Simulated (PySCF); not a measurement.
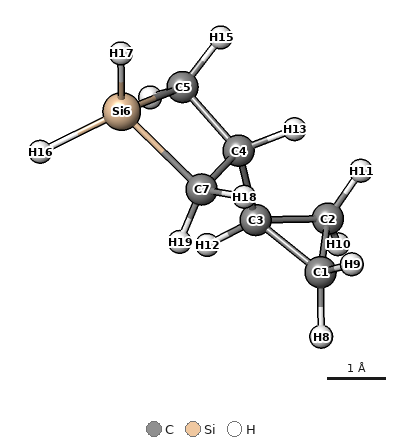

*The structure (ball-and-stick view, seen at a tilt; atoms are numbered from 1 in the order of the input).*

## NMR shielding calculation of C6H12Si

System: C6H12Si, SMILES C1CC1C1C[SiH2]C1.
Method: GIAO PBE0/pcSseg-1 NMR shielding, non-relativistic, gas phase (PySCF 2.14.0).

The geometry comes from this level: GFN2-xTB, MD frame at 425 fs, 600 K. It belongs to a series of runs on one base structure; here: MD frame at 425 fs, 600 K. Figures and captions count atoms from 1; the log counts them from 0 in places.

### The input
```
{"job": {"kind": "nmr", "xc": "PBE0", "basis": "pcSseg-1", "pop": false}, "charge": 0, "multiplicity": 1}
C      2.034800    -1.727900     0.936100
C      2.436500    -0.568800     0.086200
C      1.090200    -1.218900    -0.082000
C     -0.207200    -0.462400     0.425700
C     -1.113900     0.284900    -0.522900
Si    -2.652000    -0.851800     0.078900
C     -1.108800    -1.584700     0.987100
H      2.583100    -2.708800     0.900200
H      1.810600    -1.624600     1.957600
H      3.303600    -0.691300    -0.497500
H      2.352800     0.333000     0.575600
H      1.026000    -1.774000    -1.018600
H      0.141100     0.148800     1.232100
H     -0.842800     0.153400    -1.609800
H     -1.058800     1.278900    -0.090100
H     -3.300200    -1.964500    -0.827700
H     -3.648000    -0.164600     0.739500
H     -1.021200    -1.625400     2.061100
H     -0.811800    -2.470000     0.559900
```

The first line tells a small driver script what to run in PySCF; the rest is the geometry in Å.

Hardware: 1 CPU thread, shared host.

Command:
```bash
OMP_NUM_THREADS=1 python <driver script> task.json out
```

### What the program printed
```
coarse grid: 15584 points
cycle   1  E = -524.6930182479  dE =  8.716e-01  |g| = 4.837e-01  |ddm| = 3.835e+00
cycle   2  E = -524.6550029654  dE =  3.802e-02  |g| = 6.117e-01  |ddm| = 1.113e+00
cycle   3  E = -524.7580343314  dE = -1.030e-01  |g| = 5.183e-02  |ddm| = 7.116e-01
cycle   4  E = -524.7585407341  dE = -5.064e-04  |g| = 3.074e-02  |ddm| = 8.960e-02
cycle   5  E = -524.7587715897  dE = -2.309e-04  |g| = 3.926e-03  |ddm| = 3.095e-02
cycle   6  E = -524.7587751549  dE = -3.565e-06  |g| = 6.496e-04  |ddm| = 4.391e-03
final grid: 143640 points
cycle   7  E = -524.8014420429  dE = -4.448e-05  |g| = 8.316e-03  |ddm| = 3.257e-02
cycle   8  E = -524.8014303525  dE =  1.169e-05  |g| = 1.062e-02  |ddm| = 1.913e-02
cycle   9  E = -524.8014604050  dE = -3.005e-05  |g| = 7.688e-04  |ddm| = 1.150e-02
cycle  10  E = -524.8014605383  dE = -1.333e-07  |g| = 2.678e-04  |ddm| = 1.107e-03
cycle  11  E = -524.8014605556  dE = -1.729e-08  |g| = 5.160e-05  |ddm| = 2.640e-04
cycle  12  E = -524.8014605562  dE = -5.857e-10  |g| = 1.492e-05  |ddm| = 7.506e-05
```

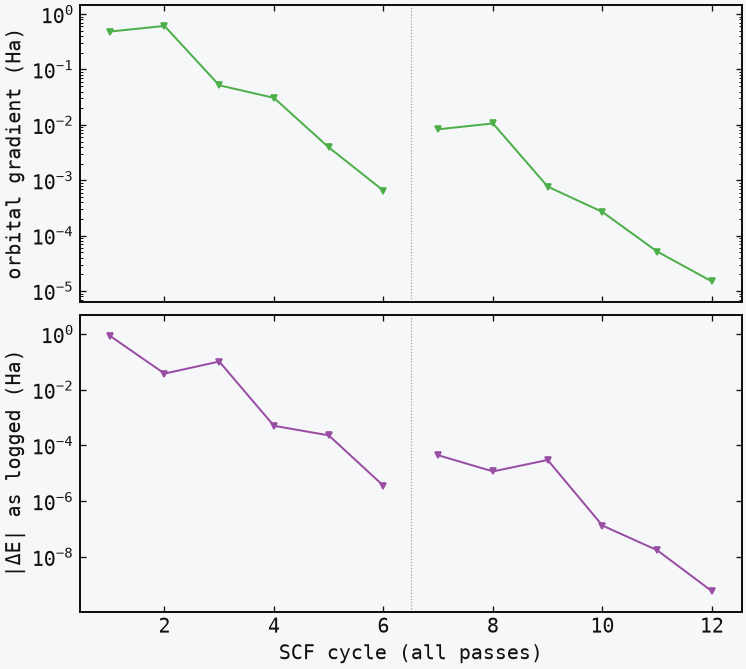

*Convergence of the self-consistent field: orbital gradient and size of the energy change against the SCF cycle. The dotted line marks the change from a coarse to the final integration grid.*

The first 6 cycles use a coarse grid, the final grid takes over at cycle 7, and the field converges after 12 cycles in all.

```
converged SCF energy = -524.8014605562

GIAO shielding tensors (ppm)
atom      isotropic    diamagn.    paramagn.     s11        s22        s33       span
  0 C      180.354     255.171     -74.817    143.013    183.482    214.565     71.552
  1 C      186.911     251.012     -64.101    154.417    185.000    221.317     66.900
  2 C      158.219     244.294     -86.074    121.449    144.367    208.842     87.394
  3 C      141.722     246.179    -104.457    125.027    143.725    156.414     31.387
  4 C      164.389     247.898     -83.509    133.109    167.312    192.745     59.635
  5 Si     380.216     879.415    -499.199    332.195    360.826    447.626    115.431
  6 C      169.135     255.611     -86.476    144.678    163.223    199.503     54.825
  7 H       30.168      29.488       0.680     24.941     25.721     39.843     14.902
  8 H       32.405      34.054      -1.649     26.754     30.309     40.152     13.398
  9 H       31.845      31.060       0.785     25.754     27.150     42.630     16.877
 10 H       33.454      33.783      -0.329     26.683     31.259     42.420     15.736
 11 H       30.326      31.574      -1.247     24.522     29.037     37.420     12.897
 12 H       31.108      35.216      -4.108     28.009     32.423     32.893      4.884
 13 H       28.606      29.683      -1.077     24.564     27.978     33.277      8.713
 14 H       28.688      30.590      -1.902     23.867     27.379     34.817     10.950
 15 H       25.619      27.237      -1.619     22.932     23.584     30.340      7.409
 16 H       27.675      30.218      -2.543     24.770     25.384     32.870      8.101
 17 H       30.069      31.808      -1.739     26.038     28.651     35.519      9.481
 18 H       31.447      34.489      -3.042     27.072     32.742     34.527      7.456
```

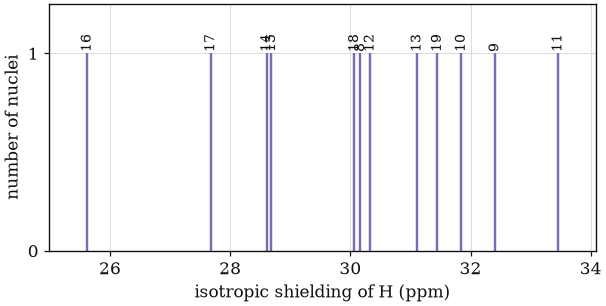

*Isotropic shieldings of the hydrogen nuclei in this fixed geometry, labelled by atom number; shielding grows to the right, so chemical shift grows to the left.*

The least shielded is H16 (25.6 ppm), the most shielded H11 (33.5 ppm).

### Key numbers

```csv
quantity,value
outcome,converged
total energy,−524.801461 hartree
HOMO,−7.48 eV
LUMO,0.14 eV
dipole moment,0.35 D
"isotropic shielding, C",141.7 to 186.9 ppm
"isotropic shielding, Si",380.2 ppm
"isotropic shielding, H",25.6 to 33.5 ppm
wall time,68 s
peak memory,0.89 GiB
```

Hardware: one thread of Intel Xeon at 2.5 GHz. The machine was shared with other jobs.
